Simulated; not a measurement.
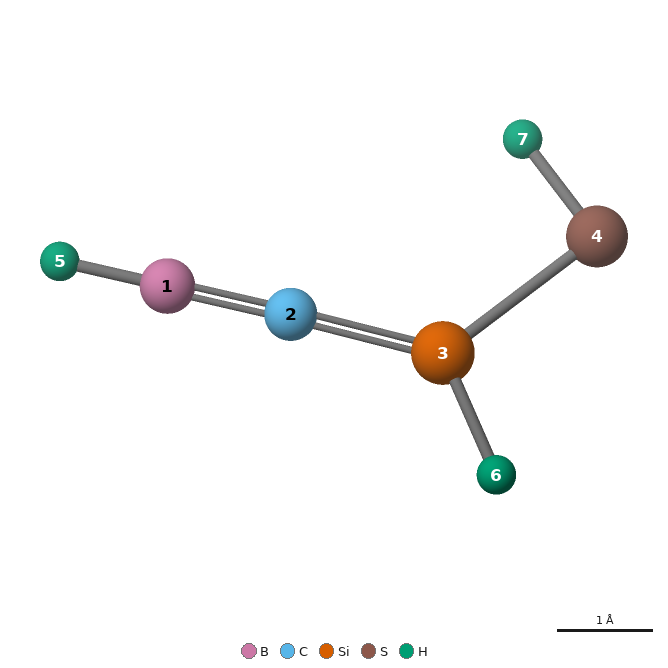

The view is orthographic, and the bar gives the scale. Computed geometry: PBE0-D4/def2-TZVP optimisation. No frequency run is at hand to confirm it as a minimum.

Write Cartesian coordinates in Å in the frame of the picture: x to the right, y up, z towards the viewer, origin at the mean of the atomic positions.

```xyz
7
CH3BSSi
B   -2.13   0.10  -0.02
C   -0.82  -0.21   0.08
Si   0.79  -0.62   0.20
S    2.43   0.62  -0.23
H   -3.27   0.36  -0.09
H    1.36  -1.91   0.64
H    1.64   1.65  -0.58
```

The PBE0-D4/def2-TZVP relaxation behind this (7 atoms in its input) took 29 s of wall time on 2 threads of Arm Neoverse V1. The host was shared with other jobs. The program was a development build.
